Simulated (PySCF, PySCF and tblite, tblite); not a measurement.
# C5H7FN2: telling isomers apart by computed NMR, part 4 of 4

PySCF and tblite. Atoms count from 0. Earlier steps stand in the parts before.

## Step 19: Single-point energy, isomer B, conformer 1: BP86/def2-SVP

The job: settings as JSON, then the geometry in Å.

```
{"job": {"xc": "BP86", "basis": "def2-SVP", "kind": "sp"}, "charge": 0, "multiplicity": 1}
N     -3.148258     0.813998    -1.007560
C     -2.094872     0.902377    -0.574210
C     -0.756479     0.968078    -0.031091
F     -0.519277     2.236496     0.463628
C      0.336225     0.450380    -0.986076
C      0.482341    -0.816718    -0.118887
N      1.834018    -1.165638     0.209055
C     -0.430061    -0.164025     0.961549
H      0.036241     0.305535    -2.020507
H      1.220354     1.083270    -0.947909
H      0.006929    -1.686766    -0.577165
H      1.874079    -1.989804     0.796177
H      2.305253    -0.404182     0.685339
H      0.128609     0.221162     1.813711
H     -1.279515    -0.746174     1.312035
```

Output:

```text
coarse grid: 12984 points
cycle   1  E = -403.5316676793  dE =  9.586e-01  |g| = 7.701e-01  |ddm| = 4.565e+00
cycle   2  E = -403.0851031822  dE =  4.466e-01  |g| = 1.648e+00  |ddm| = 2.927e+00
cycle   3  E = -403.6071428291  dE = -5.220e-01  |g| = 4.658e-01  |ddm| = 1.977e+00
cycle   4  E = -403.6561411738  dE = -4.900e-02  |g| = 8.705e-02  |ddm| = 4.353e-01
cycle   5  E = -403.6575153530  dE = -1.374e-03  |g| = 3.847e-02  |ddm| = 1.321e-01
cycle   6  E = -403.6578159465  dE = -3.006e-04  |g| = 1.092e-02  |ddm| = 5.680e-02
cycle   7  E = -403.6578424939  dE = -2.655e-05  |g| = 2.230e-03  |ddm| = 1.777e-02
cycle   8  E = -403.6578436209  dE = -1.127e-06  |g| = 4.456e-04  |ddm| = 4.160e-03
final grid: 127232 points
cycle   9  E = -403.7264107124  dE = -5.204e-05  |g| = 5.635e-03  |ddm| = 6.298e-02
cycle  10  E = -403.7263975188  dE =  1.319e-05  |g| = 9.378e-03  |ddm| = 1.635e-02
cycle  11  E = -403.7264179958  dE = -2.048e-05  |g| = 1.137e-03  |ddm| = 1.139e-02
cycle  12  E = -403.7264182466  dE = -2.508e-07  |g| = 5.043e-04  |ddm| = 1.969e-03
cycle  13  E = -403.7264182482  dE = -1.538e-09  |g| = 3.072e-04  |ddm| = 6.385e-04
cycle  14  E = -403.7264183025  dE = -5.438e-08  |g| = 4.693e-05  |ddm| = 2.583e-04
cycle  15  E = -403.7264183030  dE = -4.640e-10  |g| = 1.316e-05  |ddm| = 8.173e-05
converged SCF energy = -403.7264183030
```

It took 46 s on 1 thread of Intel Xeon Platinum 8259CL at 2.50GHz, shared host; peak memory 0.5 GiB.

In short: HOMO -5.65 eV, LUMO -1.11 eV; dipole 3.98 D.

## Step 20: Shieldings, isomer B, conformer 2: wB97X/6-31G*

The job: settings as JSON, then the geometry in Å.

```
{"job": {"xc": "wB97X", "basis": "6-31G*", "scf": {"aux": "def2-universal-jkfit"}, "kind": "nmr", "pop": false}, "charge": 0, "multiplicity": 1}
N     -3.185998     0.989795     0.520079
C     -2.248619     0.626606    -0.023020
C     -1.035255     0.168141    -0.662523
F     -1.257812    -0.003080    -2.012739
C     -0.387715    -1.037971     0.043422
C      0.660877    -0.087251     0.656584
N      2.024520    -0.511680     0.454724
C      0.200289     1.019146    -0.314195
H     -1.022268    -1.595364     0.728181
H      0.063445    -1.706303    -0.686367
H      0.413348     0.164911     1.700874
H      2.228880    -1.336589     1.008001
H      2.671392     0.220197     0.727228
H      0.863440     1.092676    -1.172922
H      0.007062     2.004758     0.102112
```

Output:

```text
final grid: 127232 points
cycle   1  E = -403.7842320909  dE =  1.575e+00  |g| = 8.073e-01  |ddm| = 3.836e+00
cycle   2  E = -403.7145380476  dE =  6.969e-02  |g| = 1.064e+00  |ddm| = 1.474e+00
cycle   3  E = -403.9266474908  dE = -2.121e-01  |g| = 9.644e-02  |ddm| = 8.193e-01
cycle   4  E = -403.9281948431  dE = -1.547e-03  |g| = 5.929e-02  |ddm| = 1.112e-01
cycle   5  E = -403.9288991885  dE = -7.043e-04  |g| = 9.823e-03  |ddm| = 5.471e-02
cycle   6  E = -403.9289203227  dE = -2.113e-05  |g| = 3.543e-03  |ddm| = 1.418e-02
cycle   7  E = -403.9289232925  dE = -2.970e-06  |g| = 6.274e-04  |ddm| = 4.370e-03
cycle   8  E = -403.9289234425  dE = -1.500e-07  |g| = 2.406e-04  |ddm| = 1.689e-03
cycle   9  E = -403.9289234582  dE = -1.571e-08  |g| = 6.324e-05  |ddm| = 4.024e-04
cycle  10  E = -403.9289234596  dE = -1.440e-09  |g| = 1.199e-05  |ddm| = 1.585e-04
cycle  11  E = -403.9289234597  dE = -9.709e-11  |g| = 4.294e-06  |ddm| = 4.545e-05
converged SCF energy = -403.9289234597

GIAO shielding tensors (ppm)
atom      isotropic    diamagn.    paramagn.     s11        s22        s33       span
  0 N        4.528     342.002    -337.473   -141.993   -116.346    271.924    413.916
  1 C       87.057     261.310    -174.254    -20.840    -15.095    297.105    317.945
  2 C      124.560     242.353    -117.793     88.991    107.795    176.895     87.905
  3 F      362.022     465.440    -103.418    342.249    343.214    400.603     58.353
  4 C      157.216     251.800     -94.585    140.077    155.300    176.270     36.192
  5 C      162.392     243.685     -81.293    147.820    152.418    186.938     39.118
  6 N      226.553     314.014     -87.460    198.483    234.298    246.879     48.397
  7 C      157.304     251.767     -94.463    140.191    155.302    176.420     36.229
  8 H       29.687      30.569      -0.882     26.416     28.576     34.068      7.652
  9 H       30.012      30.497      -0.485     27.288     29.352     33.396      6.108
 10 H       28.931      30.784      -1.854     23.578     29.600     33.614     10.036
 11 H       31.959      29.283       2.676     25.124     29.249     41.504     16.380
 12 H       31.961      29.300       2.661     25.136     29.268     41.478     16.342
 13 H       30.020      30.526      -0.506     27.293     29.369     33.399      6.105
 14 H       29.689      30.601      -0.912     26.416     28.578     34.075      7.659
```

Run time: 44 s. Hardware: 1 thread of Intel Xeon Platinum 8259CL at 2.50GHz, shared host; peak memory 0.78 GiB.

This run: HOMO -9.60 eV, LUMO 2.61 eV; dipole 4.27 D.

## Step 21: Single-point energy, isomer B, conformer 2: BP86/def2-SVP

Changed since step 20:

```diff
@@ -1,2 +1,2 @@
-{"job": {"xc": "wB97X", "basis": "6-31G*", "scf": {"aux": "def2-universal-jkfit"}, "kind": "nmr", "pop": false}, "charge": 0, "multiplicity": 1}
+{"job": {"xc": "BP86", "basis": "def2-SVP", "kind": "sp"}, "charge": 0, "multiplicity": 1}
 N     -3.185998     0.989795     0.520079
```

Output:

```text
coarse grid: 12984 points
cycle   1  E = -403.5317851278  dE =  9.653e-01  |g| = 7.684e-01  |ddm| = 4.547e+00
cycle   2  E = -403.0880446995  dE =  4.437e-01  |g| = 1.645e+00  |ddm| = 2.738e+00
cycle   3  E = -403.6084194563  dE = -5.204e-01  |g| = 4.570e-01  |ddm| = 1.872e+00
cycle   4  E = -403.6554313774  dE = -4.701e-02  |g| = 8.704e-02  |ddm| = 4.259e-01
cycle   5  E = -403.6568407945  dE = -1.409e-03  |g| = 3.680e-02  |ddm| = 1.293e-01
cycle   6  E = -403.6571157771  dE = -2.750e-04  |g| = 1.068e-02  |ddm| = 5.366e-02
cycle   7  E = -403.6571408021  dE = -2.503e-05  |g| = 2.290e-03  |ddm| = 1.728e-02
cycle   8  E = -403.6571419304  dE = -1.128e-06  |g| = 5.110e-04  |ddm| = 3.965e-03
final grid: 127232 points
cycle   9  E = -403.7260217873  dE = -4.971e-05  |g| = 5.669e-03  |ddm| = 5.890e-02
cycle  10  E = -403.7260068250  dE =  1.496e-05  |g| = 9.775e-03  |ddm| = 1.681e-02
cycle  11  E = -403.7260293139  dE = -2.249e-05  |g| = 1.187e-03  |ddm| = 1.186e-02
cycle  12  E = -403.7260294216  dE = -1.076e-07  |g| = 5.950e-04  |ddm| = 1.908e-03
cycle  13  E = -403.7260294750  dE = -5.346e-08  |g| = 3.118e-04  |ddm| = 6.233e-04
cycle  14  E = -403.7260294960  dE = -2.101e-08  |g| = 3.598e-05  |ddm| = 2.952e-04
cycle  15  E = -403.7260294963  dE = -2.724e-10  |g| = 1.259e-05  |ddm| = 8.062e-05
converged SCF energy = -403.7260294963
```

Wall time 46 s (1 thread of Intel Xeon Platinum 8259CL at 2.50GHz, shared host); peak memory 0.61 GiB.

In short: HOMO -5.71 eV, LUMO -1.06 eV; dipole 4.26 D.

## Step 22: The ensemble, isomer B: properties at wB97X/6-31G*

The job: settings as JSON, then the geometry in Å.

```
{"job": {"study": "conf", "smiles": "N#C[C@]1(F)C[C@@H](N)C1", "search": {"seed": 8115, "n_embed": 60, "ff_keep": 14, "window": 2.5, "nmax": 6, "temps": [250, 298.15, 350], "t_ref": 298.15, "order": 0.0005}, "level": {"nmr": {"xc": "wB97X", "basis": "6-31G*", "scf": {"aux": "def2-universal-jkfit"}}, "sp": {"xc": "BP86", "basis": "def2-SVP"}, "change": "wB97X/6-31G*; energies BP86/def2-SVP; aux def2-universal-jkfit"}, "kind": "conf"}, "charge": 0, "multiplicity": 1}
N     -3.148258     0.813998    -1.007560
C     -2.094872     0.902377    -0.574210
C     -0.756479     0.968078    -0.031091
F     -0.519277     2.236496     0.463628
C      0.336225     0.450380    -0.986076
C      0.482341    -0.816718    -0.118887
N      1.834018    -1.165638     0.209055
C     -0.430061    -0.164025     0.961549
H      0.036241     0.305535    -2.020507
H      1.220354     1.083270    -0.947909
H      0.006929    -1.686766    -0.577165
H      1.874079    -1.989804     0.796177
H      2.305253    -0.404182     0.685339
H      0.128609     0.221162     1.813711
H     -1.279515    -0.746174     1.312035
```

Output:

```text
conformer  sym    E(xTB)   E(DFT)   G(298.15 K)  weight  dipole/D
    1     C1      0.000    0.000    0.000   0.7138    3.984
    2     Cs      1.047    0.265    0.542   0.2862    4.259

mean shielding (ppm) by class
class atoms           250 K   298.15 K      350 K
  0 N  0              4.027      4.036      4.044
  1 C  1             87.313     87.309     87.305
  2 C  2            124.893    124.887    124.882
  3 F  3            363.462    363.436    363.415
  4 C  4,7           154.63    154.678    154.716
  5 C  5            161.411    161.429    161.443
  6 N  6            222.334    222.411    222.472
  7 H  8,14          29.512     29.515     29.518
  8 H  9,13          30.245     30.241     30.237
  9 H  10            29.189     29.184     29.181
 10 H  11,12         31.941     31.941     31.942
```

Run time: 3 min. Hardware: 1 thread of Intel Xeon Platinum 8259CL at 2.50GHz, shared host. This counts the runs that the step sums up.

Against the first level, at 298 K (shieldings, ppm; largest changes first):

```tsv
atoms	KT2/pcSseg-1 in dichloromethane	wB97X/6-31G*	change
F3	322.5	363.4	+40.9
C4, C7	133.8	154.7	+20.9
C2	104.5	124.9	+20.4
C5	142.0	161.4	+19.4
C1	68.8	87.3	+18.5
N6	205.5	222.4	+16.9
N0	-7.1	4.0	+11.2
H11, H12	30.22	31.94	+1.72
H8, H14	28.16	29.52	+1.36
H10	28.05	29.18	+1.13
```

Weights: from PBE0/def2-SVP in dichloromethane energies 1: 81 %, 2: 19 %; from BP86/def2-SVP energies 1: 71 %, 2: 29 % (with a dispersion term where the level has one and the same thermal terms, so they don't follow from the SCF energies alone). Times: 4.4 min and 3 min.

## Step 23: The test of assignment

The job: settings as JSON, then the geometry in Å.

```
{"job": {"study": "set", "relation": "diastereomers", "members": [{"smiles": "[N:1]#[C:2][C@:3]1([F:4])[CH2:5][C@H:6]([NH2:7])[CH2:8]1"}, {"smiles": "[N:1]#[C:2][C@:3]1([F:4])[CH2:5][C@@H:6]([NH2:7])[CH2:8]1"}], "charge": 0, "search": {"seed": 8115, "n_embed": 60, "ff_keep": 14, "window": 2.5, "nmax": 6, "temps": [250, 298.15, 350], "t_ref": 298.15, "order": 0.0005}, "level": {"nmr": {"xc": "KT2", "basis": "pcSseg-1", "solvent": "dichloromethane"}, "sp": {"xc": "PBE0", "basis": "def2-SVP", "solvent": "dichloromethane"}, "j": {"xc": "B3LYP", "basis": {"default": "6-31G*", "H": "pcJ-1", "F": "pcJ-1"}, "nuclei": ["H", "F", "P", "Si", "B"]}}, "dp4": {"C": [2.5, 10], "H": [0.12, 10]}, "second_levels": [{"nmr": {"xc": "wB97X", "basis": "6-31G*", "scf": {"aux": "def2-universal-jkfit"}}, "wide": true, "sp": {"xc": "BP86", "basis": "def2-SVP"}, "change": "wB97X/6-31G*; energies BP86/def2-SVP; aux def2-universal-jkfit"}], "kind": "set"}, "charge": 0, "multiplicity": 1}
N      2.591219     0.759136     1.420513
C      1.964880     0.244166     0.615214
C      1.102036    -0.365377    -0.372007
F      1.858136    -1.042905    -1.305989
C      0.077738     0.613396    -0.980784
C     -1.052286    -0.099948    -0.181332
N     -1.613410     0.592232     0.945846
C     -0.048103    -1.196077     0.231868
H      0.007316     0.490935    -2.058878
H      0.239861     1.663483    -0.740328
H     -1.878083    -0.453652    -0.801812
H     -2.206156     1.358739     0.650122
H     -0.886598     0.961372     1.549957
H     -0.175926    -2.137255    -0.296200
H      0.014961    -1.380257     1.301898
```

Output:

```text
isomer  G rel   conformers  SMILES
A     1.246      2   N#C[C@]1(F)C[C@H](N)C1
B     0.000      2   N#C[C@]1(F)C[C@@H](N)C1

signals of isomer B at the second level: probabilities [0.06506, 0.93494]
```

The 2 candidates (diastereomers), with energies and dipoles from their ensembles above, at 298 K; shieldings at KT2/pcSseg-1 in dichloromethane:

```tsv
isomer	SMILES	conformers	ΔE	ΔG	μ rms (D)
A	N#C[C@]1(F)C[C@H](N)C1	2	1.43	1.25	5.00
B	N#C[C@]1(F)C[C@@H](N)C1	2	0.00	0.00	4.89
```

Energies in kcal/mol.

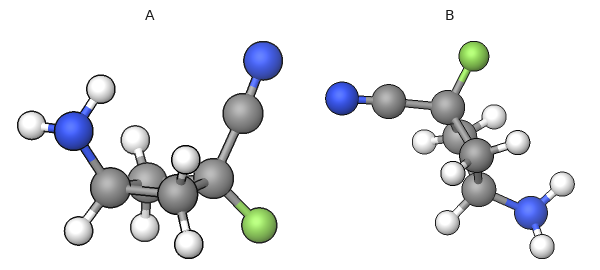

The leading conformer of each candidate.

The signals of isomer B, computed at a second level (wB97X/6-31G*), stand in for a spectrum. The test takes 5 C values, 5 H values (hydrogens on carbon alone). Each candidate's shieldings are matched to them by assigned atoms (like hydrogens of one group may swap) by a straight-line fit, or by a shift alone where signals are few or close (slope 1; a small slope inflates the errors), and the errors are weighed by Student-t tails (C: width 2.5 ppm, H: width 0.12 ppm).

```tsv
candidate	C slope	C mean error	C largest	H slope	H mean error	H largest	P(C)	P(H)	P(all)
A	0.98	2.1	4.1	1.27	0.07	0.11	3.2	67.8	6.5
B	0.98	0.6	1.2	1.12	0.08	0.14	96.8	32.2	93.5
```

Errors in ppm, probabilities in per cent.

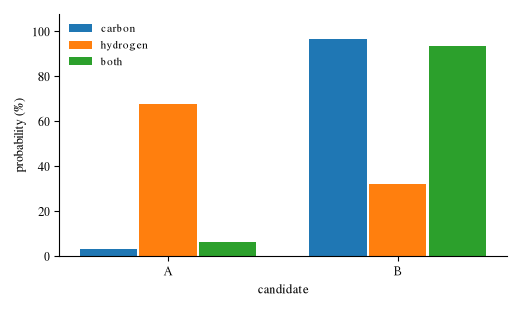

Probabilities for the signals of isomer B.

## Step 24: Results

This closing draws on all 4 parts.

```
                                                       quantity                                                value
                                           conformers, isomer A  2; the first in weight is no. 1 (C1), 61 % at 298 K
                              root-mean-square dipole, isomer A                                               5.00 D
averaged 13C shifts, isomer A (KT2/pcSseg-1 in dichloromethane)                          117.4, 86.3, 51.3, 47.4 ppm
 averaged 1H shifts, isomer A (KT2/pcSseg-1 in dichloromethane)                           4.04, 3.38, 2.59, 1.38 ppm
                                           conformers, isomer B  2; the first in weight is no. 1 (C1), 81 % at 298 K
                              root-mean-square dipole, isomer B                                               4.89 D
averaged 13C shifts, isomer B (KT2/pcSseg-1 in dichloromethane)                          117.6, 81.8, 52.6, 44.3 ppm
 averaged 1H shifts, isomer B (KT2/pcSseg-1 in dichloromethane)                           3.55, 3.44, 2.49, 1.38 ppm
                                          lowest in free energy                                             isomer B
                                    signals of B (wB97X/6-31G*)                                     best fit B, 93 %
```

**Reading.** Conformer 1 leads for isomer A with 61 % at 298 K, and its share goes from 62 % at 250 K to 61 % at 350 K. Among conformers of isomer A over 5 %, H10 differs by 0.88 ppm, while the average moves by 0.01 ppm from 250 to 350 K. Among vicinal couplings, F3–H9 differs most between the conformers listed (8.7 for no. 1, 18.9 for no. 2; average 12.6 Hz). Protons on O, N, S or Se exchange and bind to solvent, so their values hold for the lone molecule only. At 298 K conformer 1 holds 81 % of the ensemble for isomer B (83 % at 250 K, 79 % at 350 K). Among conformers of isomer B over 5 %, H10 differs by 0.70 ppm, while the average moves by 0.03 ppm from 250 to 350 K. Among vicinal couplings, H10–H11 differs most between the conformers listed (9.5 for no. 1, 2.1 for no. 2; average 8.1 Hz). Between KT2/pcSseg-1 in dichloromethane and wB97X/6-31G*, F3 of isomer B changes most, by 40.9 ppm of raw shielding; the energies behind both averages, dispersion terms included where typed, rank the same conformer first. The test names the right isomer, B, with 93 %. Carbon and hydrogen point to different candidates. The stand-in spectrum is computed, so it shares geometries and errors with the candidates; a measured one would test harder.
